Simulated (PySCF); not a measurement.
# Geometry relaxation of C3H5FLiO (charge +1)

- system: C3H5FLiO, charge +1
- method: PBE0-D3(BJ)/def2-SVP geometry optimisation, gas phase (PySCF 2.14.0)

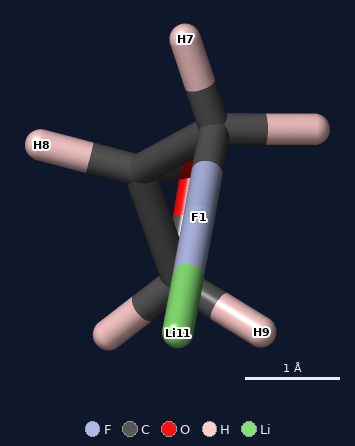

*The structure as given in the input (stick view, seen at an oblique angle; atoms are numbered from 1 in the order of the input). Sticks mark near contacts.*

Bond lengths as drawn: C–C 1.47 to 1.51 Å, C–F 1.45 Å, C–H 1.08 to 1.09 Å, C–O 1.39 Å and F–Li 1.71 Å.

### Input
```
{"job": {"xc": "PBE0", "basis": "def2-SVP", "d3": "d3bj", "grid": 1, "kind": "geom"}, "charge": 1, "multiplicity": 1}
F      1.872783    -0.802532    -0.566595
C      1.219100     0.391601    -0.071939
C     -0.084202     0.015115     0.582329
C     -1.210102    -0.435554    -0.254187
O     -1.154305     0.847573     0.282582
H      1.055235     1.023519    -0.946915
H      1.930201     0.842324     0.620398
H     -0.022289    -0.324420     1.613678
H     -1.083304    -0.502361    -1.331775
H     -1.955860    -1.096133     0.172880
Li     2.470963    -2.283243    -1.169785
```

The first line tells a small driver script what to run in PySCF; the rest is the geometry in Å.

Launch command:
```bash
OMP_NUM_THREADS=1 python <driver script> task.json out
```

### Log
```
step   0  E = -299.11691149  max force = 0.012036
step   1  E = -299.11796469  max force = 0.002481
step   2  E = -299.11804959  max force = 0.001375
step   3  E = -299.11810932  max force = 0.000763
step   4  E = -299.11812642  max force = 0.000123
step   5  E = -299.11814164  max force = 0.000627
step   6  E = -299.11794312  max force = 0.002697
step   7  E = -299.11809467  max force = 0.001584
step   8  E = -299.11813458  max force = 0.000982
step   9  E = -299.11812394  max force = 0.000776
step  10  E = -299.11812947  max force = 0.000320
step  11  E = -299.11813015  max force = 0.000569
step  12  E = -299.11813127  max force = 0.000329
optimisation converged
```

### Trajectory as extended XYZ (Å, eV, eV/Å), 13 frames, from step=0 to step=12
```
11
Properties=species:S:1:pos:R:3:forces:R:3 step=0 energy=-8139.38574
F     1.8728   -0.8025   -0.5666    0.0207  -0.0184   0.0794
C     1.2191    0.3916   -0.0719   -0.5624  -0.1019   0.1862
C    -0.0842    0.0151    0.5823    0.4897  -0.2773  -0.4034
C    -1.2101   -0.4355   -0.2542    0.2817   0.0776   0.0859
O    -1.1543    0.8476    0.2826   -0.2494   0.6189  -0.0037
H     1.0552    1.0235   -0.9469   -0.0385   0.1231  -0.1432
H     1.9302    0.8423    0.6204    0.2426   0.0826   0.0832
H    -0.0223   -0.3244    1.6137    0.0193  -0.1010   0.3647
H    -1.0833   -0.5024   -1.3318    0.0173  -0.0181  -0.4220
H    -1.9559   -1.0961    0.1729   -0.2735  -0.3068   0.2050
Li    2.4710   -2.2832   -1.1698    0.0527  -0.0788  -0.0321
11
Properties=species:S:1:pos:R:3:forces:R:3 step=1 energy=-8139.41440
F     1.9186   -0.8366   -0.4571   -0.0344  -0.0488  -0.0054
C     1.1939    0.3702   -0.0799    0.1276   0.0631  -0.0583
C    -0.1033   -0.0094    0.5478   -0.0561  -0.0669   0.1112
C    -1.2428   -0.3947   -0.2995   -0.0437  -0.0678   0.0059
O    -1.1508    0.8826    0.2660    0.0420   0.0606  -0.0017
H     1.0396    0.9334   -1.0096    0.0028  -0.0189   0.0118
H     1.8880    0.8966    0.5891   -0.0693   0.0092  -0.0081
H    -0.0597   -0.3679    1.5865    0.0017  -0.0043  -0.0567
H    -1.1299   -0.4431   -1.3911    0.0139  -0.0013   0.0028
H    -2.0090   -1.0559    0.1262    0.0228   0.0355  -0.0152
Li    2.6947   -2.2965   -0.9448   -0.0073   0.0396   0.0136
11
Properties=species:S:1:pos:R:3:forces:R:3 step=2 energy=-8139.41671
F     1.9308   -0.8851   -0.3886   -0.0589   0.0359   0.0010
C     1.1911    0.3367   -0.1014    0.0442   0.0297  -0.0155
C    -0.1142   -0.0173    0.5277   -0.0601  -0.0019   0.0185
C    -1.2688   -0.3514   -0.3191   -0.0297  -0.0425   0.0145
O    -1.1271    0.9197    0.2577    0.0707  -0.0456   0.0027
H     1.0473    0.8413   -1.0655    0.0230  -0.0191   0.0049
H     1.8615    0.9139    0.5490   -0.0251  -0.0053  -0.0045
H    -0.0756   -0.3887    1.5618   -0.0001   0.0054  -0.0346
H    -1.1589   -0.3958   -1.4119    0.0082  -0.0038   0.0338
H    -2.0577   -0.9869    0.1044    0.0192   0.0457  -0.0225
Li    2.8111   -2.3079   -0.7805    0.0086   0.0016   0.0017
11
Properties=species:S:1:pos:R:3:forces:R:3 step=3 energy=-8139.41834
F     1.9333   -0.9034   -0.3517    0.0017  -0.0068  -0.0090
C     1.1857    0.3201   -0.1108   -0.0146  -0.0142   0.0048
C    -0.1251   -0.0261    0.5138    0.0017   0.0350  -0.0096
C    -1.2842   -0.3376   -0.3330    0.0015   0.0136  -0.0030
O    -1.1163    0.9317    0.2454    0.0078  -0.0392  -0.0009
H     1.0550    0.7945   -1.0914    0.0022   0.0014   0.0017
H     1.8386    0.9221    0.5340    0.0000   0.0024   0.0047
H    -0.0900   -0.4015    1.5457   -0.0015   0.0038   0.0012
H    -1.1710   -0.3851   -1.4244   -0.0014  -0.0004   0.0096
H    -2.0893   -0.9514    0.0882   -0.0015   0.0034  -0.0014
Li    2.9026   -2.2845   -0.6826    0.0040   0.0011   0.0019
11
Properties=species:S:1:pos:R:3:forces:R:3 step=4 energy=-8139.41880
F     1.9284   -0.9134   -0.3494   -0.0063  -0.0027  -0.0005
C     1.1849    0.3136   -0.1121    0.0041   0.0003   0.0007
C    -0.1281   -0.0237    0.5116    0.0007  -0.0028  -0.0010
C    -1.2875   -0.3333   -0.3354    0.0045   0.0047   0.0007
O    -1.1145    0.9367    0.2388   -0.0029  -0.0016  -0.0037
H     1.0589    0.7864   -1.0940   -0.0021   0.0018   0.0007
H     1.8388    0.9147    0.5329    0.0033   0.0000   0.0008
H    -0.0959   -0.3958    1.5447   -0.0009   0.0028   0.0026
H    -1.1728   -0.3851   -1.4261   -0.0006   0.0001  -0.0044
H    -2.0962   -0.9415    0.0864   -0.0027  -0.0019   0.0030
Li    2.9234   -2.2799   -0.6644    0.0029  -0.0006   0.0010
11
Properties=species:S:1:pos:R:3:forces:R:3 step=5 energy=-8139.41922
F     1.9140   -0.9403   -0.3377    0.0011  -0.0046   0.0054
C     1.1866    0.2987   -0.1122    0.0082   0.0101  -0.0015
C    -0.1343   -0.0155    0.5062    0.0053  -0.0267   0.0073
C    -1.2921   -0.3196   -0.3450    0.0010  -0.0059   0.0020
O    -1.1075    0.9530    0.2188   -0.0109   0.0323  -0.0061
H     1.0726    0.7669   -1.0978   -0.0035   0.0016  -0.0017
H     1.8447    0.8952    0.5328    0.0040  -0.0012  -0.0014
H    -0.1128   -0.3782    1.5429   -0.0024   0.0000   0.0029
H    -1.1715   -0.3825   -1.4343    0.0009  -0.0012  -0.0102
H    -2.1103   -0.9145    0.0773   -0.0025  -0.0025   0.0035
Li    2.9501   -2.2843   -0.6181   -0.0011  -0.0018  -0.0001
11
Properties=species:S:1:pos:R:3:forces:R:3 step=6 energy=-8139.41382
F     1.8403   -1.0856   -0.2487    0.0067   0.0440   0.0176
C     1.1994    0.2131   -0.1059    0.0362   0.0451  -0.0228
C    -0.1621    0.0283    0.4723    0.0015  -0.1178   0.0560
C    -1.3076   -0.2347   -0.4081   -0.0153  -0.0462   0.0094
O    -1.0524    1.0454    0.1060   -0.0131   0.1387  -0.0183
H     1.1568    0.6426   -1.1144   -0.0046  -0.0016  -0.0082
H     1.8747    0.7919    0.5385    0.0015  -0.0111  -0.0067
H    -0.2034   -0.2853    1.5243   -0.0071  -0.0103   0.0019
H    -1.1545   -0.3555   -1.4876    0.0089  -0.0113  -0.0294
H    -2.1796   -0.7519    0.0088   -0.0056  -0.0044   0.0064
Li    3.0279   -2.3292   -0.3527   -0.0091  -0.0252  -0.0059
11
Properties=species:S:1:pos:R:3:forces:R:3 step=7 energy=-8139.41794
F     1.8776   -1.0147   -0.2943    0.0213   0.0102   0.0243
C     1.1943    0.2562   -0.1085    0.0183   0.0293  -0.0135
C    -0.1488    0.0077    0.4904    0.0018  -0.0677   0.0282
C    -1.3005   -0.2760   -0.3757   -0.0082  -0.0256   0.0031
O    -1.0809    1.0018    0.1617   -0.0117   0.0814  -0.0117
H     1.1164    0.7072   -1.1055   -0.0045  -0.0007  -0.0058
H     1.8623    0.8422    0.5365    0.0003  -0.0063  -0.0056
H    -0.1600   -0.3299    1.5357   -0.0063  -0.0045   0.0002
H    -1.1627   -0.3687   -1.4605    0.0033  -0.0054  -0.0181
H    -2.1466   -0.8319    0.0448   -0.0050  -0.0018   0.0025
Li    2.9883   -2.3149   -0.4920   -0.0091  -0.0090  -0.0036
11
Properties=species:S:1:pos:R:3:forces:R:3 step=8 energy=-8139.41903
F     1.8964   -0.9770   -0.3168    0.0109  -0.0012   0.0132
C     1.1910    0.2782   -0.1096    0.0113   0.0186  -0.0074
C    -0.1413   -0.0037    0.4992    0.0026  -0.0409   0.0162
C    -1.2959   -0.2979   -0.3597   -0.0039  -0.0147   0.0016
O    -1.0945    0.9777    0.1906   -0.0087   0.0505  -0.0077
H     1.0947    0.7391   -1.1004   -0.0027   0.0000  -0.0033
H     1.8547    0.8686    0.5357    0.0010  -0.0037  -0.0032
H    -0.1366   -0.3537    1.5405   -0.0040  -0.0017   0.0008
H    -1.1665   -0.3759   -1.4469    0.0021  -0.0027  -0.0108
H    -2.1281   -0.8738    0.0620   -0.0028  -0.0006   0.0018
Li    2.9657   -2.3028   -0.5616   -0.0057  -0.0035  -0.0013
11
Properties=species:S:1:pos:R:3:forces:R:3 step=9 energy=-8139.41874
F     1.8848   -1.0039   -0.2956    0.0110   0.0071   0.0153
C     1.1958    0.2633   -0.1039    0.0086   0.0165  -0.0122
C    -0.1465    0.0060    0.4940   -0.0013  -0.0312   0.0189
C    -1.2966   -0.2810   -0.3733   -0.0097  -0.0182  -0.0009
O    -1.0831    0.9976    0.1653    0.0026   0.0399  -0.0047
H     1.1140    0.7185   -1.0988    0.0025  -0.0036  -0.0032
H     1.8626    0.8489    0.5427   -0.0051  -0.0056  -0.0036
H    -0.1578   -0.3326    1.5391   -0.0037  -0.0022  -0.0033
H    -1.1584   -0.3722   -1.4587    0.0035  -0.0035  -0.0016
H    -2.1403   -0.8413    0.0468    0.0005   0.0040  -0.0036
Li    2.9649   -2.3245   -0.5245   -0.0091  -0.0032  -0.0011
11
Properties=species:S:1:pos:R:3:forces:R:3 step=10 energy=-8139.41889
F     1.8864   -1.0049   -0.2883    0.0069   0.0092   0.0107
C     1.1974    0.2633   -0.1012   -0.0114   0.0019  -0.0090
C    -0.1470    0.0076    0.4942   -0.0038   0.0049   0.0017
C    -1.2948   -0.2801   -0.3759   -0.0060   0.0023  -0.0062
O    -1.0812    1.0010    0.1589    0.0164  -0.0155   0.0007
H     1.1168    0.7162   -1.0974    0.0076  -0.0067   0.0008
H     1.8637    0.8499    0.5450   -0.0073  -0.0034  -0.0001
H    -0.1625   -0.3281    1.5402   -0.0005   0.0027  -0.0059
H    -1.1537   -0.3751   -1.4611    0.0019  -0.0025   0.0147
H    -2.1407   -0.8379    0.0438    0.0047   0.0090  -0.0071
Li    2.9551   -2.3332   -0.5253   -0.0085  -0.0020  -0.0002
11
Properties=species:S:1:pos:R:3:forces:R:3 step=11 energy=-8139.41891
F     1.8855   -1.0099   -0.2781    0.0040   0.0094   0.0085
C     1.1995    0.2610   -0.0981   -0.0114  -0.0028  -0.0071
C    -0.1478    0.0111    0.4933   -0.0058   0.0172  -0.0028
C    -1.2930   -0.2761   -0.3804   -0.0064   0.0056  -0.0044
O    -1.0773    1.0067    0.1500    0.0189  -0.0293   0.0027
H     1.1235    0.7104   -1.0962    0.0083  -0.0062   0.0009
H     1.8653    0.8479    0.5482   -0.0070  -0.0030   0.0005
H    -0.1685   -0.3204    1.5405    0.0004   0.0033  -0.0061
H    -1.1478   -0.3762   -1.4646    0.0017  -0.0016   0.0152
H    -2.1423   -0.8294    0.0384    0.0043   0.0095  -0.0080
Li    2.9424   -2.3464   -0.5200   -0.0071  -0.0023   0.0006
11
Properties=species:S:1:pos:R:3:forces:R:3 step=12 energy=-8139.41893
F     1.8854   -1.0101   -0.2762    0.0068   0.0049   0.0084
C     1.1997    0.2609   -0.0976   -0.0090  -0.0032  -0.0057
C    -0.1478    0.0117    0.4931   -0.0032   0.0118  -0.0034
C    -1.2924   -0.2757   -0.3811   -0.0030   0.0052  -0.0015
O    -1.0765    1.0071    0.1487    0.0092  -0.0169   0.0015
H     1.1251    0.7095   -1.0962    0.0053  -0.0041   0.0000
H     1.8648    0.8481    0.5490   -0.0028  -0.0010   0.0014
H    -0.1692   -0.3190    1.5404    0.0009   0.0018  -0.0029
H    -1.1462   -0.3767   -1.4648    0.0021  -0.0018   0.0060
H    -2.1422   -0.8283    0.0370   -0.0002   0.0064  -0.0045
Li    2.9390   -2.3488   -0.5193   -0.0062  -0.0031   0.0007
```

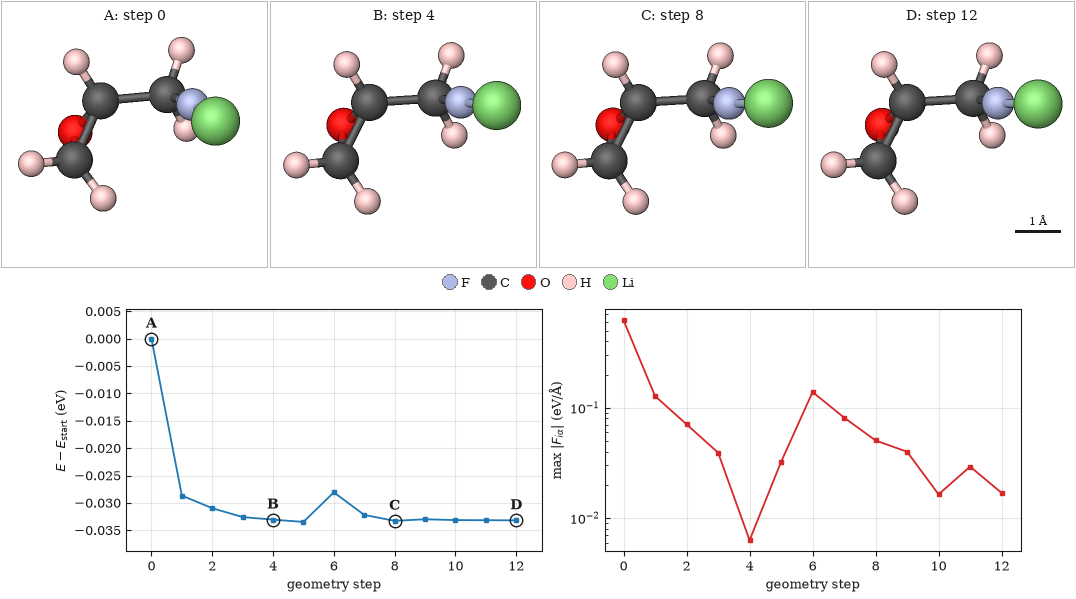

*Frames of the relaxation (ball-and-stick view, seen at a tilt) above the curves, on which the letters mark them (steps are counted from 0).*

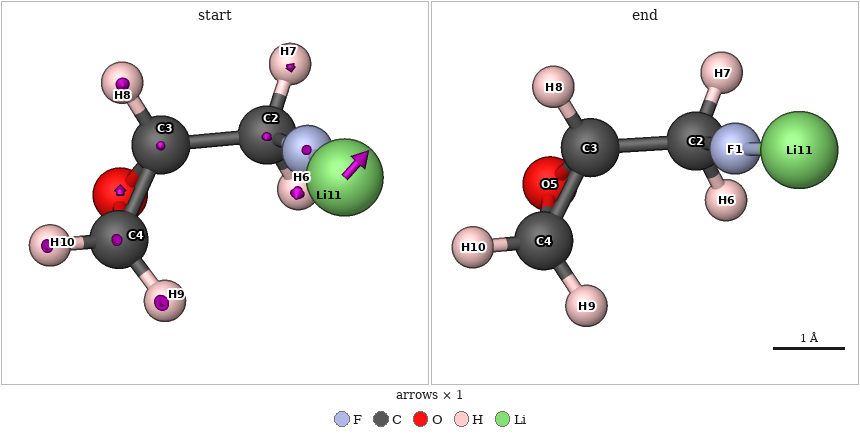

*Before (left) and after (right) the relaxation, at one scale (ball-and-stick view, seen at a tilt). The pink arrows give the displacements, at true length.*

Li11 moves most after the best rigid fit: 0.52 Å. By element the largest moves are Li 0.52 Å, H 0.28 Å, O 0.16 Å, C 0.16 Å, F 0.12 Å. Among the contacts that change: C3–O5 1.389 → 1.404 Å, C2–C3 1.506 → 1.492 Å, F1–Li11 1.707 → 1.721 Å, C4–H10 1.084 → 1.097 Å. Among the angles that change: C2–F1–Li11 173.7° → 170.2°, C2–C3–O5 115.0° → 112.4°. Over 12 geometry steps the energy falls by 0.033 eV. The largest force component goes from 0.62 to 0.017 eV/Å. (Atoms are counted from 1 in the order of the input.)

### Results in brief

```json
{"quantity": "outcome", "value": "converged"}
{"quantity": "total energy", "value": "−299.118131 hartree"}
{"quantity": "point group", "value": "C1"}
{"quantity": "hardware", "value": "1 CPU thread, shared host"}
{"quantity": "wall time", "value": "34 s"}
{"quantity": "peak memory", "value": "0.45 GiB"}
```

Hardware used: one thread of Arm Neoverse V2. The machine was shared with other jobs.
